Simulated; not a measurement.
# Electrostatic potential of N/Pb(110)

A slab of N/Pb(110) between vacuum on both sides (LDA, 3 × 5 k-points in the plane). The curve is the electrostatic potential energy of an electron, averaged over planes parallel to the surface; zero is the Fermi level.

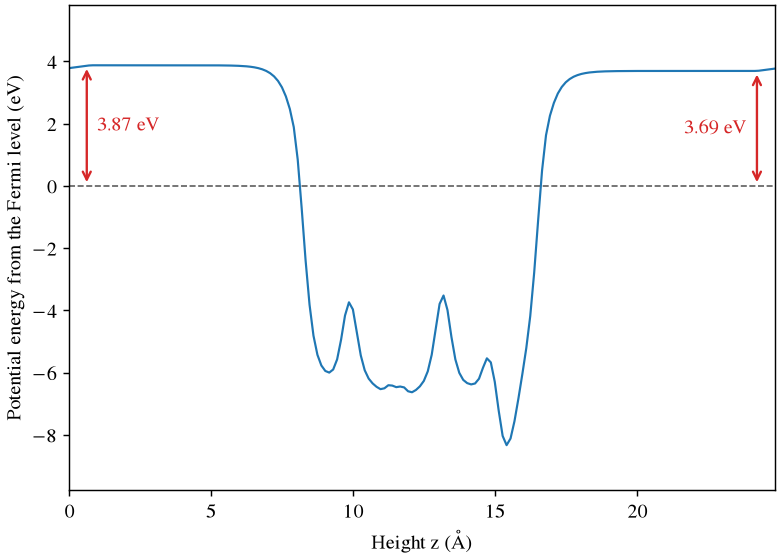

Away from the slab the potential is flat, and its height above the Fermi level is the work function: 3.69 eV on the upper face and 3.87 eV on the lower one. The difference of 0.18 eV is the step that the slab's dipole makes between its two sides. There is one N atom to 34.7 Å² of surface. N sits on the upper face alone. The lower face is bare. Near the atoms the curve depends on how their cores are smoothed; only its flat parts count here. With so few layers the work function can still change by about a tenth of an eV as the slab grows.

Unless a measurement is named, the values are calculated.

Measured cost: 4.7 min on 8 threads of Intel Xeon Platinum 8175M at 2.50GHz (Skylake/Cascade Lake), shared host (relaxation of atoms and DOS, LDA, Pb10N, 22 atoms, k-mesh 3×5×1, cutoff 420 eV).
